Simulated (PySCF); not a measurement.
C5H8Si: geometry relaxation

System: C5H8Si.
Method: PBE0-D3(BJ)/def2-SVP geometry optimisation from the GFN2-xTB point and Hessian, gas phase (PySCF 2.14.0).

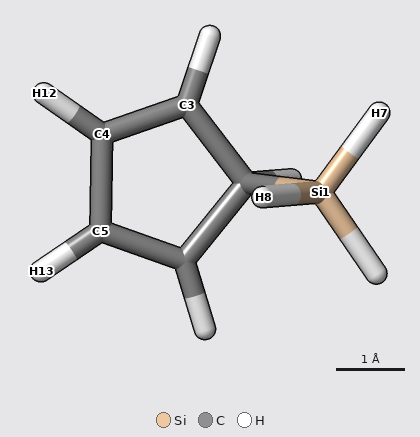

Fig. 1: The structure as given in the input (stick view, seen at a tilt; atoms are numbered from 1 in the order of the input).

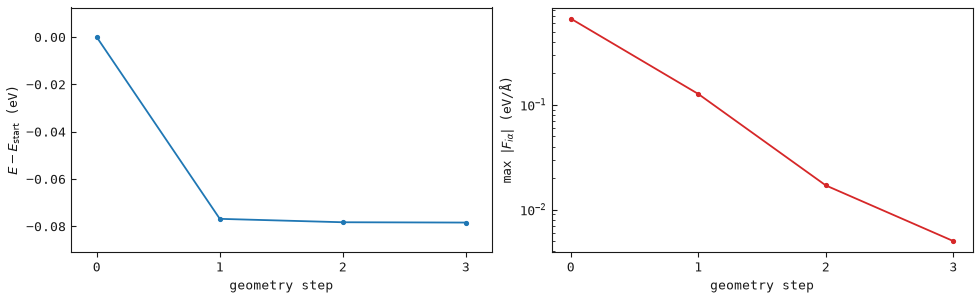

Fig. 2: Progress of the relaxation, step by step (steps are counted from 0).

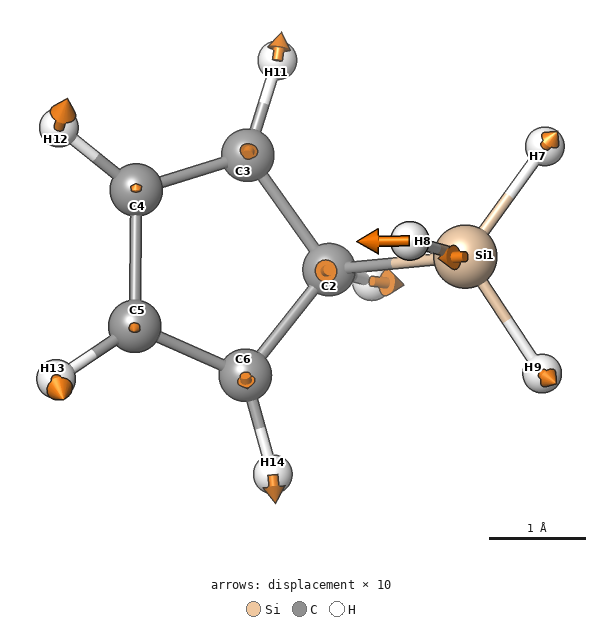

Fig. 3: The starting structure with the displacements as orange arrows, magnified 10 times (ball-and-stick view, seen at a tilt). The two geometries are laid on each other by the best rigid fit. After 3 geometry steps the energy has fallen by 0.078 eV. Largest force component: 0.67 eV/Å at the start, 0.005 eV/Å at the end. The atom that moves furthest after the best rigid fit is H8 (0.057 Å). By element the largest moves are H 0.057 Å, Si 0.036 Å, C 0.031 Å. Among the contacts that change: Si1–H7 1.465 → 1.496 Å, Si1–H8 1.460 → 1.490 Å, C3–H11 1.075 → 1.091 Å, C2–H10 1.088 → 1.103 Å. (Atoms are counted from 1 in the order of the input.)

The input and output of the run follow.

Input:
```
{"job": {"xc": "PBE0", "basis": "def2-SVP", "kind": "refine"}, "charge": 0, "multiplicity": 1}
Si     1.840524    -0.200924     0.412246
C      0.336230     0.226288    -0.708603
C     -0.467287     1.232430     0.013719
C     -1.603851     0.657976     0.454384
C     -1.649298    -0.701723    -0.001887
C     -0.540594    -0.961480    -0.722502
H      2.680451     0.993635     0.526295
H      1.350255    -0.622768     1.720759
H      2.602788    -1.272239    -0.233298
H      0.716339     0.539148    -1.678421
H     -0.147456     2.246792     0.168821
H     -2.374863     1.124903     1.041922
H     -2.458520    -1.381211     0.200996
H     -0.285397    -1.881298    -1.216595
```

The first line tells a small driver script what to run in PySCF; the rest is the geometry in Å.

Launch command:
```bash
OMP_NUM_THREADS=1 python <driver script> task.json out
```

The program's output:
```
step      E/eV     max force
  0    -13176.27147   0.9125
  1    -13176.34827   0.1657
  2    -13176.34971   0.0235
  3    -13176.34984   0.0054
```

Trajectory as extended XYZ (Å, eV, eV/Å), 4 frames, from step=0 to step=3:
```
14
Properties=species:S:1:pos:R:3:forces:R:3 step=0 energy=-13176.27147
Si    1.8405   -0.2009    0.4122   -0.6660   0.2190  -0.5840
C     0.3362    0.2263   -0.7086   -0.1250  -0.1340   0.4090
C    -0.4673    1.2324    0.0137    0.3940   0.1260  -0.0900
C    -1.6039    0.6580    0.4544   -0.2010  -0.0190   0.0560
C    -1.6493   -0.7017   -0.0019   -0.1980  -0.0060   0.0590
C    -0.5406   -0.9615   -0.7225    0.3860  -0.0700  -0.1560
H     2.6805    0.9936    0.5263    0.4010   0.4310   0.0940
H     1.3503   -0.6228    1.7208   -0.1830  -0.1730   0.5330
H     2.6028   -1.2722   -0.2333    0.3710  -0.4240  -0.1930
H     0.7163    0.5391   -1.6784    0.3160   0.1390  -0.4490
H    -0.1475    2.2468    0.1688    0.1430   0.5900   0.1400
H    -2.3749    1.1249    1.0419   -0.3590   0.3080   0.3360
H    -2.4585   -1.3812    0.2010   -0.3830  -0.4260   0.0900
H    -0.2854   -1.8813   -1.2166    0.1040  -0.5630  -0.2460
14
Properties=species:S:1:pos:R:3:forces:R:3 step=1 energy=-13176.34827
Si    1.8157   -0.1924    0.3895    0.0810  -0.0270   0.0710
C     0.3245    0.2336   -0.7304    0.0990   0.0390  -0.1270
C    -0.4668    1.2481    0.0069   -0.0180   0.0590   0.0170
C    -1.6083    0.6630    0.4594   -0.0410   0.0820   0.0620
C    -1.6544   -0.7081   -0.0004   -0.0470  -0.1000   0.0000
C    -0.5414   -0.9702   -0.7371   -0.0220  -0.0560  -0.0210
H     2.7125    0.9971    0.5483   -0.0550  -0.0010  -0.0230
H     1.3070   -0.6239    1.7229   -0.0050   0.0050  -0.0150
H     2.6366   -1.2873   -0.2201   -0.0550   0.0170  -0.0160
H     0.7396    0.5468   -1.7062   -0.0200  -0.0230   0.0700
H    -0.1484    2.2785    0.1769    0.0050  -0.0420  -0.0030
H    -2.3709    1.1428    1.0775    0.0350  -0.0270  -0.0300
H    -2.4570   -1.4163    0.2191    0.0370   0.0370  -0.0080
H    -0.2893   -1.9120   -1.2286    0.0070   0.0350   0.0230
14
Properties=species:S:1:pos:R:3:forces:R:3 step=2 energy=-13176.34971
Si    1.8100   -0.1942    0.3957   -0.0150   0.0060  -0.0170
C     0.3273    0.2357   -0.7364   -0.0040   0.0010  -0.0020
C    -0.4639    1.2496    0.0036   -0.0080   0.0010   0.0030
C    -1.6026    0.6626    0.4621   -0.0060   0.0020  -0.0020
C    -1.6486   -0.7101    0.0014   -0.0060   0.0000  -0.0030
C    -0.5383   -0.9694   -0.7411   -0.0080  -0.0020   0.0020
H     2.6929    1.0043    0.5448    0.0090  -0.0120   0.0040
H     1.2951   -0.6233    1.7270    0.0020   0.0040  -0.0110
H     2.6150   -1.2918   -0.2252    0.0100   0.0070   0.0090
H     0.7487    0.5474   -1.7073    0.0060  -0.0060   0.0150
H    -0.1424    2.2780    0.1751   -0.0010  -0.0100  -0.0010
H    -2.3626    1.1395    1.0837    0.0110  -0.0060  -0.0040
H    -2.4483   -1.4184    0.2252    0.0110   0.0070   0.0010
H    -0.2829   -1.9104   -1.2306    0.0000   0.0080   0.0050
14
Properties=species:S:1:pos:R:3:forces:R:3 step=3 energy=-13176.34984
Si    1.8099   -0.1937    0.3942   -0.0040   0.0010  -0.0020
C     0.3264    0.2356   -0.7364   -0.0030  -0.0010   0.0030
C    -0.4649    1.2495    0.0034    0.0010  -0.0020  -0.0010
C    -1.6037    0.6629    0.4616    0.0020  -0.0040  -0.0030
C    -1.6498   -0.7098    0.0012    0.0020   0.0050   0.0000
C    -0.5394   -0.9693   -0.7409    0.0010   0.0020   0.0000
H     2.6959    1.0021    0.5458   -0.0010   0.0000   0.0010
H     1.2935   -0.6233    1.7240    0.0020   0.0000   0.0000
H     2.6193   -1.2894   -0.2243   -0.0010  -0.0010   0.0010
H     0.7493    0.5468   -1.7064    0.0010   0.0000  -0.0020
H    -0.1425    2.2772    0.1754    0.0000   0.0020   0.0010
H    -2.3628    1.1394    1.0838    0.0000   0.0010   0.0010
H    -2.4487   -1.4181    0.2259   -0.0010  -0.0020   0.0010
H    -0.2832   -1.9103   -1.2294   -0.0010  -0.0020   0.0000
```

Results in brief:

```json
{"quantity": "outcome", "value": "converged"}
{"quantity": "total energy", "value": "−484.221929 hartree"}
{"quantity": "hardware", "value": "1 CPU thread, shared host"}
{"quantity": "wall time", "value": "33 s"}
{"quantity": "peak memory", "value": "0.57 GiB"}
```

Hardware: one thread of Arm Neoverse V2. The machine was shared with other jobs.
